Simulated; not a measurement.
**CH$_{4}$OSi: density, localisation and related maps**

```xyz
7

H    -0.9787   -2.3003   -0.6849
O    -0.8695   -1.3725   -0.4628
Si    0.6848   -0.9575   -0.0409
C     0.3553    0.8766    0.2619
H     1.2315    1.4020    0.6472
H    -0.4780    1.0039    0.9616
H     0.0545    1.3478   -0.6819
```

The reactant side of a reaction path; geometry: PBE0-D4/def2-TZVP.

Level of theory: RKS PBE0-D4/def2-TZVPP.

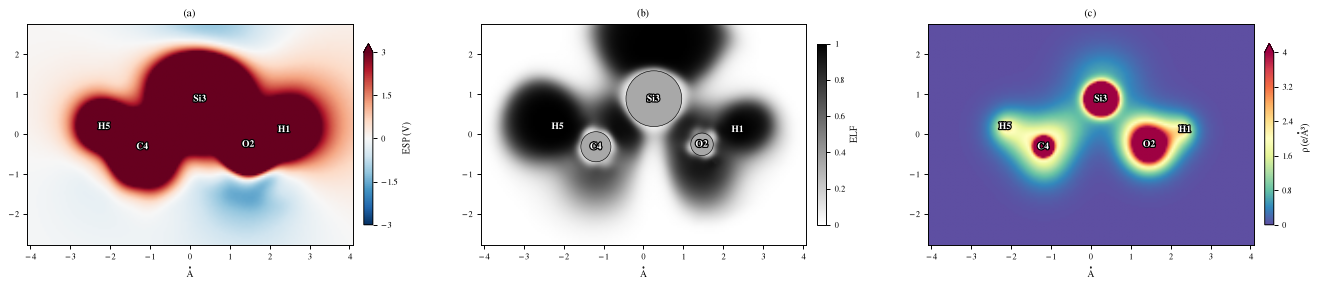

Figure 1. (a) molecular electrostatic potential; (b) ELF; (c) electron density on the plane of atoms H1, O2 and Si3. Grey discs cover the atomic cores in the ELF map.

Question: What do the fields say about this system?

Answer:
- The section cuts through H, O, Si and C sites.
- Si–O (1.66 Å): the density is about 1.1 e/Å³ at the midpoint; the ELF peaks at about 0.85 between the atoms, as expected for a shared but strongly polarised pair.
- C–Si (1.89 Å): ρ at the midpoint is about 0.96 e/Å³; the ELF peaks at about 0.95 between the atoms, as expected for a covalent bond.
- O–H (0.96 Å): ρ is about 3.8 e/Å³ halfway; the ELF climbs to about 1 towards the hydrogen, as it does in any bond to H (an ordinary covalent bond to hydrogen).
- C–H (1.09 Å): the density is about 1.9 e/Å³ at the midpoint; the ELF climbs to about 1 towards the hydrogen; a covalent bond by its length.
- The ELF also peaks beside O2 and Si3, away from the bonds: lone-pair regions.
- In this plane, outside the dense part of the molecule, the potential is most negative (−1.6 V) near O2.

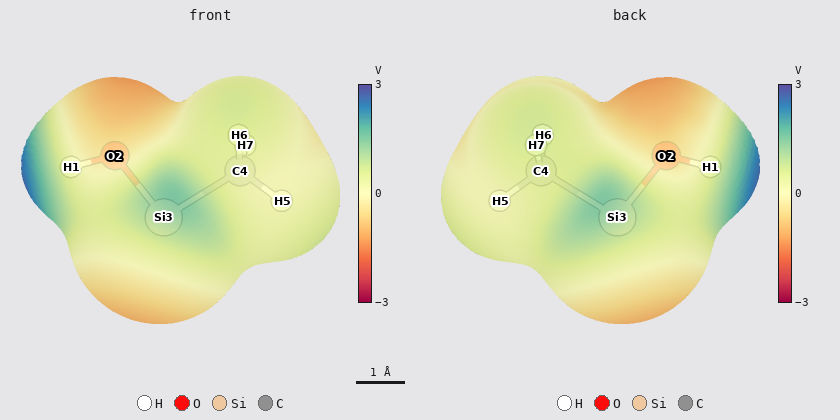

Figure 2. The molecular electrostatic potential painted on the density surface at 0.002 e/bohr³, seen from the front and from behind; red is negative and blue positive.

Question: Which sites attract a positive test charge, and which a negative one?

Answer: A positive charge is drawn to the negative regions and a negative charge to the positive ones. The most negative region (about −1.3 V) lies over O2, the most positive (about +2.6 V) over H1. O2 is a likely acceptor of a hydrogen bond.

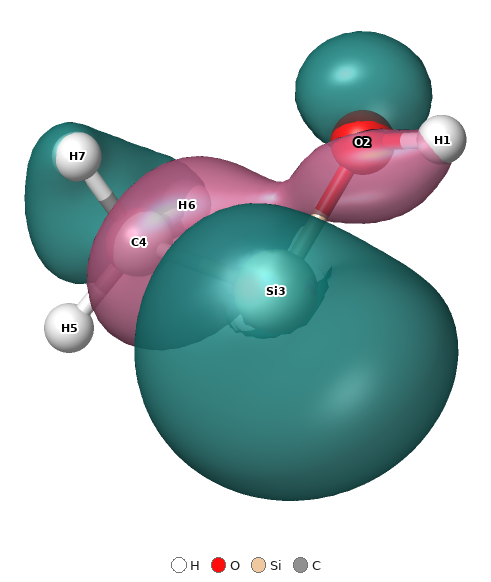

Figure 3. One frontier orbital at ±0.1 Å⁻³ᐟ² (teal and pink are the two phases), seen at an oblique angle.

Question: Which orbital is it: HOMO or LUMO?

Answer: The HOMO, at −6.16 eV. It lies mainly on Si3 (about 70 %), C4 (about 15 %) and O2 (about 10 %).

The PBE0-D4/def2-TZVPP run behind this (7 atoms in its input) took 1.9 s of wall time on 2 threads of Arm Neoverse V1. The command was `dft run in.yaml --threads 2 --pin off --events-out ev --progress --plain --max-ram 4352MiB`. The host was shared with other jobs. The program was a development build.
